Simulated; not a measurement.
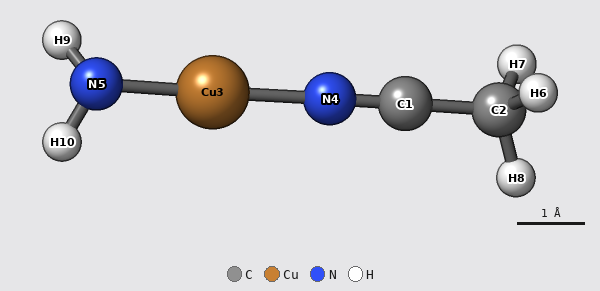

**Figure 1.** The structure as given in the input (ball-and-stick view, seen at a tilt; atoms are numbered from 1 in the order of the input). Sticks mark near contacts.

**C2H5CuN2: a changed input and its effect**

System: C2H5CuN2.
Method of the first run: RKS PBE0-D4/def2-TZVP.

The geometry comes from this level: r2SCAN-D4/def2-SVP. Text and figures count atoms from 1; the logs count them from 0 in places.

Input file, the first run:
```yaml
crystal:
  periodic: [false, false, false]
  atoms:
    - {symbol: C, position_ang: [-0.000653, 0.048258, 1.241433]}
    - {symbol: C, position_ang: [-0.006795, -0.019935, 2.686319]}
    - {symbol: Cu, position_ang: [0.007984, 0.118556, -1.722715]}
    - {symbol: N, position_ang: [0.003942, 0.093226, 0.074725]}
    - {symbol: N, position_ang: [0.013056, 0.239260, -3.522797]}
    - {symbol: H, position_ang: [-0.020196, 0.990592, 3.124699]}
    - {symbol: H, position_ang: [0.891269, -0.546153, 3.045989]}
    - {symbol: H, position_ang: [-0.895827, -0.566534, 3.038042]}
    - {symbol: H, position_ang: [0.815079, -0.198103, -3.981877]}
    - {symbol: H, position_ang: [-0.807850, -0.159187, -3.983819]}
basis:
  gaussian: {orbitals: def2-TZVP, initial_orbitals: start.molden}
hamiltonian: {xc: pbe0, dispersion: d4}
scf: {omitted_lower_state_checks: [starts]}
output: {orbitals: {seedname: orbitals}}
```

Command:
```bash
dft run in.yaml --threads 2 --pin off --events-out ev --progress --plain --max-ram 4352MiB
```

Hardware: 2 threads of Arm Neoverse V1, 23 GiB of memory available, shared host.

Output (the first run):
```
Functional definition: PBE0
  parameter a = 0.25
  parameter kappa = 0.804
  parameter beta = 0.06672455060314922
  exchange = (1 - a)*pbe_x(kappa = kappa, mu = beta*pi^2/3) + a*exact_x
  correlation = pbe_c(beta = beta)
these checks for a lower state are left out or cut short: starts
1432 factors; their error is unknown
mean field evaluation 1: about -49762.0956 eV, gradient 1.4e2 eV
mean field evaluation 2: about -49765.6834 eV, gradient 4.8e0 eV
mean field evaluation 4: about -49765.8293 eV, gradient 4.9e-1 eV
mean field evaluation 8: about -49765.8297 eV, gradient 1.4e-5 eV
mean field -49765.82966390 eV, -1828.8605076574 hartree, gradient 1.4e-5 eV, S^2 0.000000; 0 other end points of the search recorded, 0 dependent functions left out
reference -49765.82970369 eV, -1828.8605091196 hartree; 30, 30 occupied and 169, 169 virtual orbitals, 1432 factors
Total energy: -49765.97139870 eV, -1828.8657163152 hartree
Checks for a lower state left out: starts
```

For the second run the input was changed thus:
```diff
-hamiltonian: {xc: pbe0, dispersion: d4}
+correlation: {method: mp2, frozen_orbitals: {C: 1, Cu: 9, H: 0, "N": 1}}
```

What does this change do to the results?

The total energies belong to different models, so their difference says nothing on which is more stable or more accurate. The HOMO goes from −4.83 to −7.59 eV. The LUMO goes from −0.63 to 2.10 eV.

Output (the second run):
```
Functional definition: HF
  exchange = exact_x
  correlation = 0
these checks for a lower state are left out or cut short: starts
1505 factors; integrals over basis functions are off by at most 1.3e-3 eV
mean field evaluation 1: about -49700.6370 eV, gradient 3.1e1 eV
mean field evaluation 2: about -49701.9529 eV, gradient 2.3e0 eV
mean field evaluation 4: about -49702.4441 eV, gradient 1.9e0 eV
mean field evaluation 8: about -49702.4522 eV, gradient 2.8e-4 eV
mean field -49702.45223525 eV, -1826.5314301132 hartree, gradient 4.4e-6 eV, S^2 0.000000; 0 other end points of the search recorded, 0 dependent functions left out
13 core orbitals not correlated: weight in the atoms' cores, before any rotation towards them, 1.000 or more for the frozen orbitals, at most 0.000 for the correlated occupied ones
reference -49702.45223525 eV, -1826.5314301132 hartree; 17, 17 occupied and 169, 169 virtual orbitals, 1505 factors
second order -32.84839766 eV of doubles, -0.00000000 eV of singles
Total energy: -49735.30063291 eV, -1827.7385864617 hartree
Checks for a lower state left out: starts
```

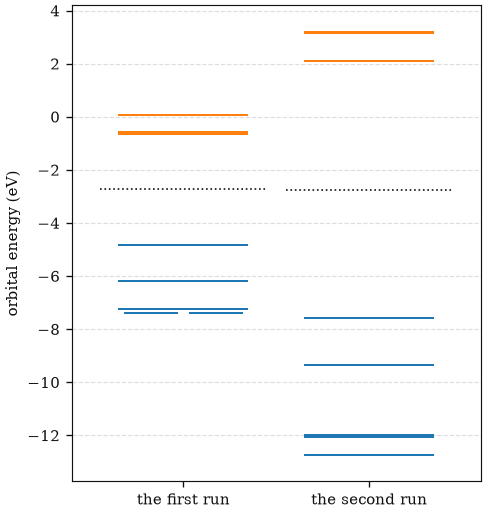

**Figure 2.** The five highest filled and three lowest empty orbital energies of the two runs; the dotted lines part filled from empty levels. The HOMO–LUMO gap is 4.20 eV in the first run and 9.69 eV in the second run.

The two runs side by side:

```csv
quantity,the first run,the second run
outcome,converged,converged
total energy (hartree),−1828.865716,−1827.738586
HOMO (eV),−4.83,−7.59
LUMO (eV),−0.63,2.10
basis functions,199,199
wall time (shared host),5.5 s,4.9 s
```
